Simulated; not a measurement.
## The ZrSi2N4 monolayer under a gate

How does the ZrSi2N4 monolayer take up charge from its gate?

Method: plane-wave DFT, PBE-D3(BJ), built-in PAW.

## 1. The starting structure

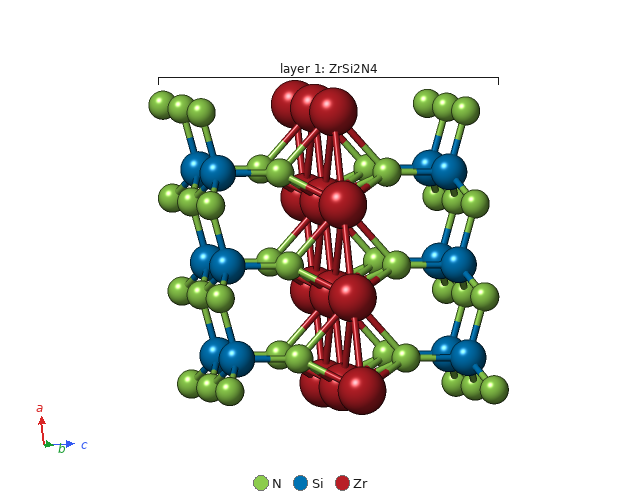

The starting structure, seen from the side, with the c axis across the page (nitrogen green, silicon blue, zirconium red). 3×2×1 cells are drawn. Bonds to atoms that aren't drawn are left out. Some periodic images of atoms are drawn too.

The cell holds 7 atoms: 4 N, 2 Si and 1 Zr. Cell: a = 2.920 Å, b = 2.920 Å, c = 45.964 Å, α = 90.0°, β = 90.0°, γ = 120.0°. Vacuum lies along c.

As a file:

```xyz
7
Lattice="2.9200 0.0000 0.0000 -1.4600 2.5288 0.0000 0.0000 0.0000 45.9642" Properties=species:S:1:pos:R:3
N     0.0000    0.0000   19.2500
Si    0.0000    1.6859   19.7194
N     0.0000    1.6859   21.4694
Zr    0.0000    0.0000   22.9821
N     0.0000    1.6859   24.4947
Si    0.0000    1.6859   26.2447
N     0.0000    0.0000   26.7142
```

## 2. Relaxing the slab

The starting cell is a guess, so the in-plane lattice and the atoms are relaxed first, with the slab cut off from its images along the normal.

input.yaml reads:

```yaml
crystal:
  lattice:
    - [2.92, 0.0, 0.0]
    - [-1.46, 2.5287941791, 0.0]
    - [0.0, 0.0, 45.9641524286]
  atoms:
    - { symbol: "N", position: [0.0, 0.0, 0.4188046332] }
    - { symbol: Si, position: [0.3333333333, 0.6666666667, 0.4290176418] }
    - { symbol: "N", position: [0.3333333333, 0.6666666667, 0.4670907903] }
    - { symbol: Zr, position: [0.0, 0.0, 0.5] }
    - { symbol: "N", position: [0.3333333333, 0.6666666667, 0.5329092097] }
    - { symbol: Si, position: [0.3333333333, 0.6666666667, 0.5709823582] }
    - { symbol: "N", position: [0.0, 0.0, 0.5811953668] }
  periodic: [true, true, false]
kpoints:
  mp_grid: { grid: [12, 12, 1] }
hamiltonian:
  xc: pbe
  dispersion: d3bj
scf:
  occupations: { method: fermi_dirac, width: 0.05 }
  convergence: { dr2_threshold: 1.0e-09 }
relax:
  f_tol: 0.004
  max_steps: 90
  cell: {}
output:
  write_potential: true
  write_density: true
  volumetric_format: npy
```

Started as:

```console
> dft run input.yaml --threads 4 --pin off --max-ram 6144MiB --backend cpu --events-out ev --progress --plain --runs-dir out
```

Numbers of over 12 decimals in the logs are rounded to 6 here.

What it wrote:

```text
Warning: relax.cell: scf.convergence.dr2_threshold = 1e-9 eV is looser than the 2.2951074002e-10 eV advised for a relaxation that steers and ends on the stress (1e-10 eV for each atom of the cell: 7, times the square of relax.cell.stress_2d_tol = 0.05 N/m over 17.5 Å (the atoms' height at the walk's start and 5 Å past either face), 2.863e-2 GPa, over a crystal's default 0.05). What an SCF threshold leaves in a stress goes as its square root, and in the free energy as the threshold itself, and one threshold admits the most on a small cell: [figures from the program's tests cut] Set scf.convergence.dr2_threshold to 2.2951074002e-10 eV or tighter. [rest of the remark cut]
Engine: dft, x86_64-unknown-linux-gnu
Pseudopotentials: kind: paw
Pseudopotential: N, paw, valence charge 5, recommended cutoff 420 eV (normal), N.paw
Pseudopotential: Si, paw, valence charge 4, recommended cutoff 420 eV (normal), Si.paw
Pseudopotential: Zr, paw, valence charge 12, recommended cutoff 420 eV (normal), Zr.paw
Functional definition: PBE
  parameter kappa = 0.804
  parameter beta = 0.066725
  exchange = pbe_x(kappa = kappa, mu = beta*pi^2/3)
  correlation = pbe_c(beta = beta)
Crystal: 7 atoms, lattice volume = 339.403 Å³
Basis set: ecut = 420 eV, 6573 PW (Γ), exchange–correlation on 40×40×640 points (8 copies of the dense FFT grid, shifted against one another)
Bands: 27, of which v1, the nominal top of the filled ones, is band 20 counted from 1 (19 counted from 0)
Symmetry: 12 space group operations
Space group: P-6m2 (ITA 187), of the structure as read, at distance tolerance 7.0e-5 Å
k-points: 19 of 144 (time reversal used)
Non-local potential: N, projectors of the file, l = 0: 2, l = 1: 2, l = 2: 1
Non-local potential: Si, projectors of the file, l = 0: 2, l = 1: 2, l = 2: 2
Non-local potential: Zr, projectors of the file, l = 0: 3, l = 1: 2, l = 2: 2, l = 3: 2
PAW form: soft (Blöchl's): semilocal exchange-correlation on the pseudo side does not see the compensation charge
PAW one-centre angular grid: N, 110 points (default); XC on 64 Gauss nodes
PAW one-centre angular grid: Si, 110 points (default); XC on 64 Gauss nodes
PAW one-centre angular grid: Zr, 590 points (default); XC on 64 Gauss nodes
Initial density: superposition of atomic densities (neutral atoms: chi_scale 0, normalization atom), corrected by the library's trained network
Initial wavefunctions: pseudopotential atomic-orbital guess
Functional: x = pbe(κ = 0.804, μ = 0.219515), c = pbe(β = 0.066725)
SCF iter   1: F=—  HF=-6998.461379 eV  |F-HF|=—  |Δ(HF+E_count)|=         —  Δρ=5.66e-3  dr2=1.16e-1  ethr=1.77e-3  ⟨swp⟩=12.8  Hψ=4410  notcnv=0  defer=7
preconditioner: auto → LDOS  [insulator: Δε(μ)=0.227 eV  Ē_g=11.352 eV  σ=0.050 eV  W_gap=0.81  n_scr=26 (ndim 8)  ℏωp=11.4 eV  f_vac=0.759  D(μ)=0.28/eV (n_scr^D=4)  ε∞_Penn≈2.0  β→1.0]
SCF iter   2: F=—  HF=-6998.525731 eV  |F-HF|=—  |Δ(HF+E_count)|=   6.44e-2  Δρ=1.03e-2  dr2=6.05e-1  ethr=2.91e-4  ⟨swp⟩=4.8  Hψ=1478  notcnv=0  defer=33  recentre
SCF iter   3: F=—  HF=-6998.453091 eV  |F-HF|=—  |Δ(HF+E_count)|=   7.26e-2  Δρ=2.78e-3  dr2=3.14e-2  ethr=2.91e-4  ⟨swp⟩=3.9  Hψ=949  notcnv=0  defer=33
SCF iter   4: F=—  HF=-6998.452221 eV  |F-HF|=—  |Δ(HF+E_count)|=   8.69e-4  Δρ=5.28e-4  dr2=2.91e-3  ethr=7.84e-5  ⟨swp⟩=3.2  Hψ=1065  notcnv=0  defer=33
SCF iter   5: F=—  HF=-6998.452123 eV  |F-HF|=—  |Δ(HF+E_count)|=   9.84e-5  Δρ=2.25e-4  dr2=1.66e-4  ethr=7.26e-6  ⟨swp⟩=3.5  Hψ=1104  notcnv=0  defer=33
SCF iter   6: F=—  HF=-6998.452210 eV  |F-HF|=—  |Δ(HF+E_count)|=   8.74e-5  Δρ=8.59e-5  dr2=2.03e-5  ethr=4.15e-7  ⟨swp⟩=3.4  Hψ=1153  notcnv=0  defer=33
SCF iter   7: F=—  HF=-6998.452085 eV  |F-HF|=—  |Δ(HF+E_count)|=   1.25e-4  Δρ=3.25e-5  dr2=5.21e-6  ethr=5.07e-8  ⟨swp⟩=3.1  Hψ=1079  notcnv=0  defer=33
SCF iter   8: F=—  HF=-6998.452088 eV  |F-HF|=—  |Δ(HF+E_count)|=   2.05e-6  Δρ=8.50e-6  dr2=2.09e-7  ethr=1.30e-8  ⟨swp⟩=3.3  Hψ=931  notcnv=0  defer=33
SCF iter   9: F=—  HF=-6998.452143 eV  |F-HF|=—  |Δ(HF+E_count)|=   5.55e-5  Δρ=2.16e-6  dr2=1.22e-8  ethr=5.24e-10  ⟨swp⟩=3.7  Hψ=1266  notcnv=0  defer=33
SCF iter  10: F=—  HF=-6998.452143 eV  |F-HF|=—  |Δ(HF+E_count)|=   1.57e-8  Δρ=7.83e-7  dr2=1.70e-9  ethr=3.05e-11  ⟨swp⟩=3.6  Hψ=1183  notcnv=0  defer=33
SCF iter  11: F=-6998.452143 eV  HF=-6998.452143 eV  |F-HF|=1.18e-9  |Δ(HF+E_count)|=   4.45e-8  Δρ=2.47e-7  dr2=2.01e-10  ethr=2.50e-12  ⟨swp⟩=13.0  Hψ=4421  notcnv=0
SCF 1 converged in 11 iterations: F = -6998.452143 eV  dr2 = 2.01e-10
  greatest PAW one-centre occupation: 0.996 electrons in one spin orbital (limit 2), on the Zr atom at site 3 (counted from 0), in its partial waves of l = 0
relax step   1: F+E_penalty+E_count = -6998.45214305 eV  Δ(F+E_penalty+E_count) = +0.000e0 eV  max|allowed force component| = 3.462e0 eV/Å  Δτ_max = 0.0000 Å  P = +16.971 N/m  Ω = 339.403 Å³  fix = [c, alpha, beta]  reactions: c +0.000 N/m  (11 SCF iters, accepted)
Crystal: 7 atoms, lattice volume = 348.194 Å³
Basis set: ecut = 420 eV, 6681 PW (Γ), exchange–correlation on 40×40×640 points (8 copies of the dense FFT grid, shifted against one another)
Initial density: handed on by an earlier stage of this run
Initial wavefunctions: those handed on with the density
SCF iter   1: F=—  HF=-6999.936721 eV  |F-HF|=—  |Δ(HF+E_count)|=         —  Δρ=1.71e-2  dr2=1.31e0  ethr=3.10e-3  ⟨swp⟩=14.7  Hψ=3725  notcnv=0  defer=4
preconditioner: auto → Resta (q_TF=auto, 1.902 Å⁻¹)  ε∞=1.9  [insulator: Δε(μ)=0.895 eV  Ē_g=11.683 eV  σ=0.050 eV  W_gap=1.00  n_scr=26 (ndim 8)  ℏωp=11.3 eV  f_vac=0.772  D(μ)=0.00/eV (n_scr^D=0)  ε∞_Penn≈1.9  vacuum switching on, ρ_ref=9.9e-3 e/Å³]
SCF iter   2: F=—  HF=-6999.704420 eV  |F-HF|=—  |Δ(HF+E_count)|=   2.32e-1  Δρ=7.40e-3  dr2=3.71e-1  ethr=3.10e-3  ⟨swp⟩=4.9  Hψ=1280  notcnv=0  defer=24
SCF iter   3: F=—  HF=-6999.655436 eV  |F-HF|=—  |Δ(HF+E_count)|=   4.90e-2  Δρ=5.08e-3  dr2=8.06e-2  ethr=9.27e-4  ⟨swp⟩=5.5  Hψ=1368  notcnv=0  defer=25
SCF iter   4: F=—  HF=-6999.649154 eV  |F-HF|=—  |Δ(HF+E_count)|=   6.28e-3  Δρ=2.78e-3  dr2=1.98e-2  ethr=2.02e-4  ⟨swp⟩=4.2  Hψ=1209  notcnv=0  defer=25
SCF iter   5: F=—  HF=-6999.646576 eV  |F-HF|=—  |Δ(HF+E_count)|=   2.58e-3  Δρ=7.84e-4  dr2=1.35e-3  ethr=4.95e-5  ⟨swp⟩=3.1  Hψ=1132  notcnv=0  defer=25
SCF iter   6: F=—  HF=-6999.646786 eV  |F-HF|=—  |Δ(HF+E_count)|=   2.11e-4  Δρ=2.41e-4  dr2=1.51e-4  ethr=3.37e-6  ⟨swp⟩=3.5  Hψ=1133  notcnv=0  defer=25
SCF iter   7: F=—  HF=-6999.646813 eV  |F-HF|=—  |Δ(HF+E_count)|=   2.66e-5  Δρ=5.65e-5  dr2=6.34e-6  ethr=3.76e-7  ⟨swp⟩=3.3  Hψ=1085  notcnv=0  defer=25
[...]
relax step   5: F+E_penalty+E_count = -6999.84258944 eV  Δ(F+E_penalty+E_count) = -1.483e-3 eV  max|allowed force component| = 1.321e-2 eV/Å  Δτ_max = 0.0051 Å  P = -0.032 N/m  Ω = 364.711 Å³  energy of the carried Pulay correction = -1.566e-2 eV  fix = [c, alpha, beta]  reactions: c +0.000 N/m  (8 SCF iters, accepted)
relax step   6: F+E_penalty+E_count = -6999.84262584 eV  Δ(F+E_penalty+E_count) = -3.640e-5 eV  max|allowed force component| = 1.387e-4 eV/Å  Δτ_max = 0.0003 Å  P = -0.002 N/m  Ω = 364.663 Å³  energy of the carried Pulay correction = -1.563e-2 eV  fix = [c, alpha, beta]  reactions: c +0.000 N/m  (6 SCF iters, accepted)
relax step   7: F+E_penalty+E_count = -6999.86775989 eV  Δ(F+E_penalty+E_count) = -2.513e-2 eV  max|allowed force component| = 1.754e-3 eV/Å  Δτ_max = 0.0000 Å  P = +0.589 N/m  Ω = 364.663 Å³  fix = [c, alpha, beta]  reactions: c +0.000 N/m  stress off target by 5.89e-1 N/m on what of the cell is left free  SCF on the basis re-selected at this cell (its energy is not comparable with the rows above)  (7 SCF iters)
relax step   8: F+E_penalty+E_count = -6999.86761837 eV  Δ(F+E_penalty+E_count) = +1.415e-4 eV  max|allowed force component| = 2.457e-3 eV/Å  Δτ_max = 0.0020 Å  P = +0.046 N/m  Ω = 365.386 Å³  energy of the carried Pulay correction = -4.532e-4 eV  fix = [c, alpha, beta]  reactions: c +0.000 N/m  (8 SCF iters, accepted)
relax step   9: F+E_penalty+E_count = -6999.86808253 eV  Δ(F+E_penalty+E_count) = -4.642e-4 eV  max|allowed force component| = 2.465e-3 eV/Å  Δτ_max = 0.0000 Å  P = +0.050 N/m  Ω = 365.386 Å³  fix = [c, alpha, beta]  reactions: c +0.000 N/m  stress off target by 5.01e-2 N/m on what of the cell is left free  SCF on the basis re-selected at this cell (its energy is not comparable with the rows above)  (5 SCF iters)
relax step  10: F+E_penalty+E_count = -6999.86804515 eV  Δ(F+E_penalty+E_count) = +3.738e-5 eV  max|allowed force component| = 1.840e-5 eV/Å  Δτ_max = 0.0001 Å  P = +0.001 N/m  Ω = 365.451 Å³  energy of the carried Pulay correction = -3.988e-5 eV  fix = [c, alpha, beta]  reactions: c +0.000 N/m  (5 SCF iters, accepted)
iter 1 solved again at ethr=3.63e-7 eV; its pass at ethr=3.10e-3 eV (dr2=1.45e-4 eV) is discarded
SCF iter   1: F=—  HF=-6999.867875 eV  |F-HF|=—  |Δ(HF+E_count)|=         —  Δρ=2.52e-6  dr2=1.19e-8  ethr=3.63e-7  ⟨swp⟩=6.6  Hψ=7189  notcnv=0
eigensolver tolerance schedule: the retry pair's looser diagonalisation over-reported the residual by 12199.35 of it (diagonalisation noise at an unbounded share of the residual, at the tolerance the schedule requests for it); recorded, not acted on — ethr = c·dr2/N_el stays at c = 1.0e-1
preconditioner: auto → Resta (q_TF=auto, 1.887 Å⁻¹)  ε∞=1.9  [insulator: Δε(μ)=1.291 eV  Ē_g=11.603 eV  σ=0.050 eV  W_gap=1.00  n_scr=26 (ndim 8)  ℏωp=11.0 eV  f_vac=0.770  D(μ)=0.00/eV (n_scr^D=0)  ε∞_Penn≈1.9  vacuum switching on, ρ_ref=9.8e-3 e/Å³]
SCF iter   2: F=—  HF=-6999.868089 eV  |F-HF|=—  |Δ(HF+E_count)|=   2.14e-4  Δρ=1.59e-6  dr2=8.75e-9  ethr=2.98e-11  ⟨swp⟩=6.5  Hψ=2225  notcnv=0
SCF iter   3: F=—  HF=-6999.868089 eV  |F-HF|=—  |Δ(HF+E_count)|=   1.46e-9  Δρ=8.53e-7  dr2=1.26e-9  ethr=2.19e-11  ⟨swp⟩=2.9  Hψ=808  notcnv=0
SCF iter   4: F=-6999.868089 eV  HF=-6999.868089 eV  |F-HF|=1.26e-10  |Δ(HF+E_count)|=  1.73e-11  Δρ=6.07e-7  dr2=6.27e-10  ethr=2.50e-12  ⟨swp⟩=19.4  Hψ=5039  notcnv=0
SCF 11 converged in 4 iterations: F = -6999.868089 eV  dr2 = 6.27e-10
relax step  11: F+E_penalty+E_count = -6999.86808945 eV  Δ(F+E_penalty+E_count) = -4.430e-5 eV  max|allowed force component| = 5.280e-5 eV/Å  Δτ_max = 0.0000 Å  P = +0.001 N/m  Ω = 365.451 Å³  fix = [c, alpha, beta]  reactions: c +0.000 N/m  stress off target by 9.99e-4 N/m on what of the cell is left free  SCF on the basis re-selected at this cell (its energy is not comparable with the rows above)  (4 SCF iters)
basis re-selected at this cell: Δ(F+E_penalty+E_count) = -4.430e-5 eV, ΔP = +0.000 N/m vs the last step (what re-selecting the basis moved, of the pressure what is left beyond the Pulay correction that the steps carried, after the strain that the cell walked since its last selection, with what the two solves' SCF thresholds leave and, on support functions, any second-order correction that the steps lacked; it is no m [...]
WARN: The output density's exchange-correlation potential varies sharply where the density is thin. Do not read a vacuum level from v_tot or v_xc, or from such a field of the output density. On a cell that repeats whose density bears no net charge and no dipole along the vacuum's axis use v_es (v_loc + v_h of the components); under efield.dipole_correction with no amplitude use v_es + v_field, which holds any externa [...]
SCF converged after 4 iterations
Free energy (F): -6999.868089 eV
Harris-Foulkes:  -6999.868089 eV  (|F-HF|=1.26e-10)
Internal energy: -6999.868089 eV  (E = F + TS)
E sigma→0 (E₀):  -6999.868089 eV
Entropy (-TS):   -0.000001 eV (-0.000 meV/atom)
Fermi energy:    -5.618454 eV
--- Per-component energies (eV) ---
  E_band       = -706.261664
  E_kinetic    = 959.077724
  E_local      = -161844.064385  (includes V_loc(G=0)·N_el)
  E_nonlocal   = 306.081653
  E_hartree    = 80316.510198
  E_xc         = -518.876723
  E_vxc        = -598.734165  (∫ρ·V_xc dr)
  E_paw        = -4488.644578  (= ΣΔE_a)
  E_vpaw       = -161.642511  (= ΣTr[D̂ρ^β])
  E_aug_tail   = 0.000429  (compensation charges beyond the density's cutoff)
  E_ewald      = 78271.778893
  E_disp       = -1.731301  (pairwise vdW)
  E_smearing   = -0.000001  (= −TS)
  E_closure    = 0.000000  (closes the sum)
  Σ components = -6999.868089   (vs F -6999.868089, Δ=0.00e0)
--- Forces (eV/Å), atoms counted from 1 ---
  atom   1  N     -0.00000000    -0.00000000     0.00001132
  atom   2  Si    -0.00000000     0.00000000     0.00002071
  atom   3  N     -0.00000000    -0.00000000    -0.00005280
  atom   4  Zr     0.00000000    -0.00000000     0.00000000
  atom   5  N      0.00000000    -0.00000000     0.00005280
  atom   6  Si    -0.00000000     0.00000000    -0.00002071
  atom   7  N     -0.00000000    -0.00000000    -0.00001132
  max |Σ_I F_I| component: 1.11e-16 eV/Å
--- 2D stress c σ (N/m, compression-positive) ---
        0.000999       0.000000       0.000000
        0.000000       0.000999       0.000000
        0.000000       0.000000       0.000000
  P = ½ c Tr σ = 0.0010 N/m
--- Band table (eV; the first three rows and the last of 19) ---
  k-point 0: bands = [... 16 lower, -8.4557, -7.2998, -7.2813, -7.2813, -4.1071, -2.2309, -1.9791, -1.3085, ... 3 higher]
  k-point 1: bands = [... 16 lower, -8.3394, -7.4717, -7.3907, -7.1143, -4.0613, -2.2157, -1.9966, -1.2654, ... 3 higher]
  k-point 2: bands = [... 16 lower, -8.0209, -7.6726, -7.6694, -7.1285, -4.3550, -2.0869, -1.6614, -1.1271, ... 3 higher]
  k-point 18: bands = [... 16 lower, -8.9584, -8.6657, -6.9490, -6.1970, -4.3583, -1.5370, -0.8491, 0.4125, ... 3 higher]
  the weakly bound empty levels are not read free of the cell's end (no_gap_told)
--- Relaxed structure (8 steps of the walk, 8 accepted, 3 SCFs on fresh bases) ---
  F+E_penalty+E_count = -6999.86808945 eV   max|allowed force component| = 5.280e-5 eV/Å   (the final SCF, on the basis selected at the relaxed cell)
  cell:  # Å, volume = 365.4505 Å³
    - [3.029977, 0.0, 0.0]
    - [-1.514989, 2.624037, 0.0]
    - [0.0, 0.0, 45.9641524286]
  atoms:
    - { symbol: N, position: [1.057355261855499e-17, -5.1357255561990634e-17, 0.424357] }
    - { symbol: Si, position: [0.333333, 0.666667, 0.434753] }
    - { symbol: N, position: [0.333333, 0.666667, 0.472543] }
    - { symbol: Zr, position: [1.057355261855499e-17, -5.1357255561990634e-17, 0.500000] }
    - { symbol: N, position: [0.333333, 0.666667, 0.527457] }
    - { symbol: Si, position: [0.333333, 0.666667, 0.565247] }
    - { symbol: N, position: [1.057355261855499e-17, -5.1357255561990634e-17, 0.575643] }
```

The job ended after 32 s (4 threads of Intel Xeon 6975P-C (Granite Rapids), shared host; peak memory 0.82 GiB).

The steps of the relaxation:

```tsv
step	energy less that of the first step (eV)	largest force component (eV/Å)	volume (Å³)
1	0.0000	3.4622	339.40
2	-1.1945	0.8549	348.19
3	-1.3735	0.6773	362.06
4	-1.3890	0.2122	364.66
5	-1.3904	0.0132	364.71
6	-1.3905	0.0001	364.66
7*	-1.4156	0.0018	364.66
8	-1.4155	0.0025	365.39
9*	-1.4159	0.0025	365.39
10	-1.4159	0.0000	365.45
11*	-1.4159	0.0001	365.45
```

Relaxation steps marked * repeat the geometry before them on a plane-wave basis chosen anew for their cell, so energy and pressure can jump there.

The run keeps the 12 symmetry operations that it works with, so distortions that break them were not tested.

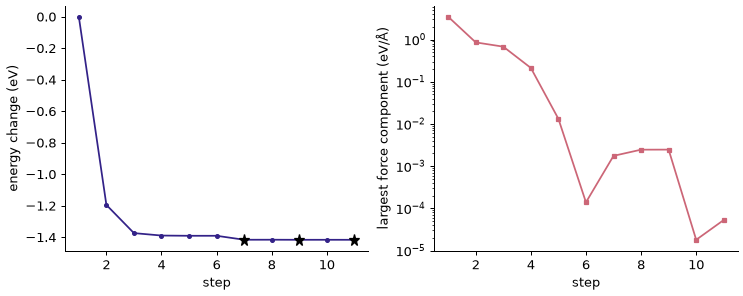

Energy and largest force along the relaxation. Stars mark steps on a basis chosen anew.

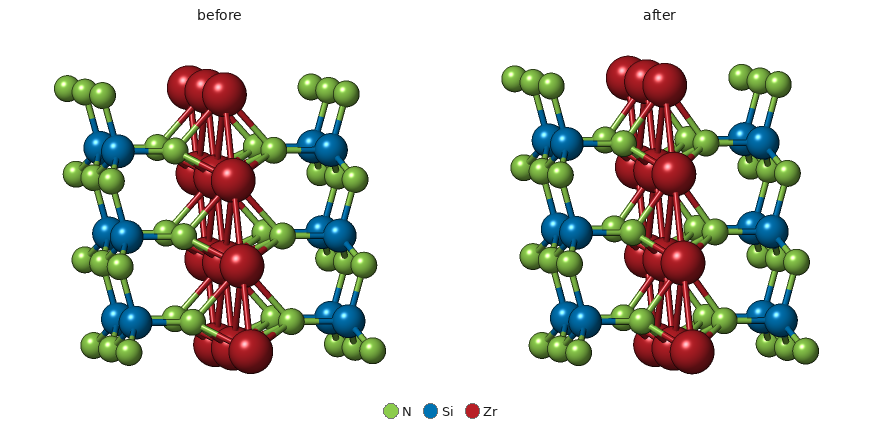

The structure before and after the relaxation, drawn at the same scale. Bonds to atoms that aren't drawn are left out.

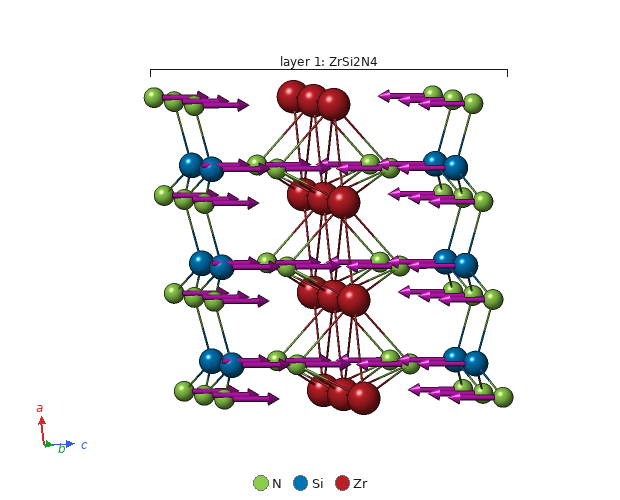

Displacements in the relaxation, exaggerated, measured against the changing cell; the longest in the cell stands for 0.26 Å. Bonds to atoms that aren't drawn are left out. 3×2×1 cells are drawn. Some periodic images of atoms are drawn too.

```tsv
cell as run	before	after	change
a (Å)	2.920	3.030	+3.8 %
b (Å)	2.920	3.030	+3.8 %
```

The atoms that moved most (Å, along periodic axes as changes of fractional coordinates times the final cell, across vacuum about the mean position):

```tsv
atom	dx	dy	dz	length
Si6	0.000	0.000	-0.264	0.264
Si2	0.000	0.000	0.264	0.264
N7	0.000	0.000	-0.255	0.255
N1	0.000	0.000	0.255	0.255
N5	0.000	0.000	-0.251	0.251
N3	0.000	0.000	0.251	0.251
```

The relaxed structure:

```xyz
7
Lattice="3.0300 0.0000 0.0000 -1.5150 2.6240 0.0000 0.0000 0.0000 45.9642" Properties=species:S:1:pos:R:3
N     0.0000    0.0000   19.5052
Si    0.0000    1.7494   19.9831
N     0.0000    1.7494   21.7200
Zr    0.0000    0.0000   22.9821
N     0.0000    1.7494   24.2441
Si    0.0000    1.7494   25.9811
N     0.0000    0.0000   26.4589
```

The lattice constant a goes from 2.920 to 3.030 Å.

[end of part 1 of 3]

[Logs are printed without paths, hosts, clocks, repeated set-up lines and the standing remarks that a program may print on its own settings, such as how far it seeks lower states.]

[Hosts, paths, dates, database ids (printed as entryN), source tags and the programs' standing remarks are cut or masked in the printed files.]

[Maps of the electrostatic potential energy from the program leave out the sawtooth potential of an applied field or a dipole correction, so their vacuum need not be flat; planar profiles and work functions include it.]
